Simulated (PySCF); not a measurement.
# C4H9ClOSi2: what the fields show

Input

```
{"job": {"kind": "nmr", "xc": "PBE0", "basis": "pcSseg-1"}, "charge": 0, "multiplicity": 1}
C      2.729757    -0.513215    -0.573609
C      1.262201    -0.746560    -0.704934
C      0.333103     0.096371    -0.279601
Si     0.299683     1.794863     0.573287
O     -1.361078     1.669591     0.486492
Si    -1.563296     0.195985    -0.260862
C     -2.580549    -0.987465     0.803069
Cl    -2.437454     0.485392    -2.049294
H      3.190019    -1.323342    -0.008067
H      3.195070    -0.494721    -1.559061
H      2.921807     0.431428    -0.070316
H      0.985996    -1.678948    -1.187405
H      0.719441     2.942312    -0.215305
H      0.677069     1.823292     1.978500
H     -2.090876    -1.184966     1.750400
H     -2.729207    -1.933691     0.294402
H     -3.558684    -0.564294     1.012394
```

Command:

```sh
OMP_NUM_THREADS=1 python probes_run.py task.json out
```

Geometry: GFN2-xTB.

All numbers below come from PBE0/pcSseg-1, SCF density, gas phase, non-relativistic in PySCF 2.14.0.

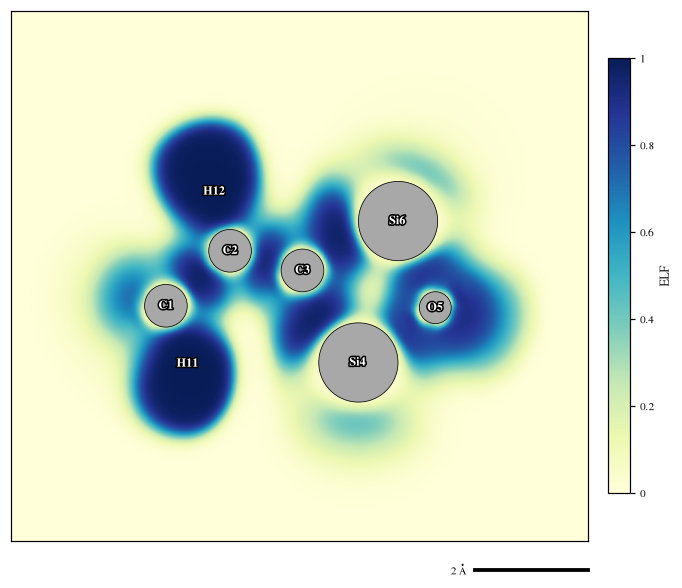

Figure 1. ELF on the plane of atoms Si4, C3 and Si6. Grey discs cover the atomic cores.

Interpret the plot.

Answer.
- The plane passes through C, Si, O and H nuclei.
- C–C (1.32 Å): the ELF peaks at about 0.90 between the atoms; a multiple bond.
- Si–O (1.66 Å): the ELF peaks at about 0.85 between the atoms, as expected for a shared but strongly polarised pair.
- C–Si (1.90 Å): the ELF peaks at about 0.95 between the atoms: a shared electron pair.
- C–H (1.09 Å): the ELF climbs to about 1 towards the hydrogen, as it does in any bond to H (an ordinary covalent bond to hydrogen).
- C–C (1.49 Å): the ELF peaks at about 0.95 between the atoms (a shared electron pair).
- The ELF also peaks beside O5, away from the bonds: lone-pair regions.

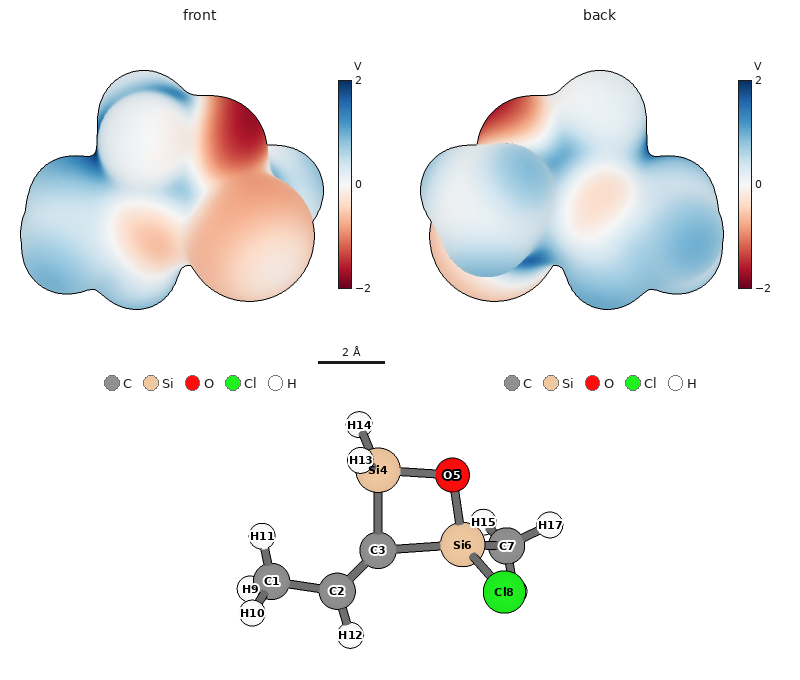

Figure 2. The molecular electrostatic potential painted on the density surface at 0.002 e/bohr³, seen from the front and from behind; the colour scale runs from red (negative) to blue (positive). The bare structure is drawn below in the same view.

Where is the surface potential most negative and most positive?

Answer. The most negative region (about −1.7 V) lies over O5, the most positive (about +1.8 V) over Si4. O5 is a likely acceptor of a hydrogen bond.

What dipole moment does the calculation give?

Answer. Its dipole moment is 3.27 D.

Cost: the PBE0/pcSseg-1 NMR shielding run behind this (17 atoms in its input) took 83 s on one thread of Arm Neoverse N1, with a peak memory of 0.92 GiB. The host was shared with other jobs.
